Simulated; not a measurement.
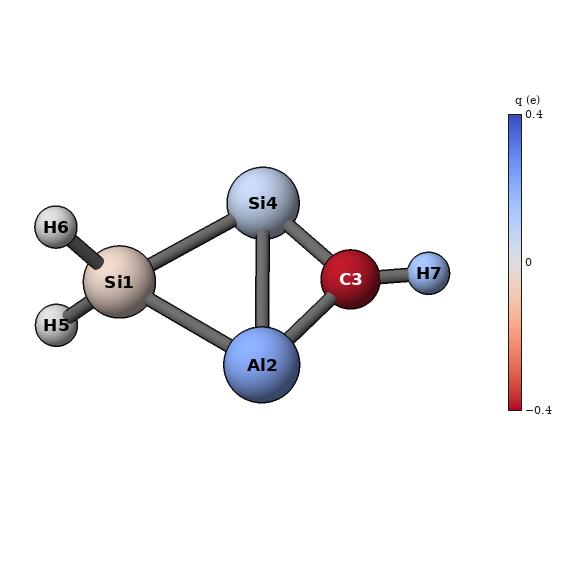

Atoms are coloured by their Mulliken charges. The computed structure is the end point of a PBE0-D4/def2-TZVP optimisation. No frequency run is at hand to confirm it as a minimum. Method: RKS PBE0-D4/def2-TZVP.

**Which atom carries the highest charge (most positive or least negative)?**

Al2 (0.21 e).

**And the lowest?**

C3 (−0.38 e).

Give the Mulliken charges atom by atom.

```tsv
atom	value (e)
Si1	−0.04
Al2	0.21
C3	−0.38
Si4	0.07
H5	0.00
H6	0.00
H7	0.15
```

Mulliken values depend strongly on the basis set and can even reverse the polarity of a bond.

Cost: the PBE0-D4/def2-TZVP run behind this (7 atoms in its input) took 23 s (wall time) on 2 threads of Arm Neoverse V1. The host was shared with other jobs. The program was a development build.
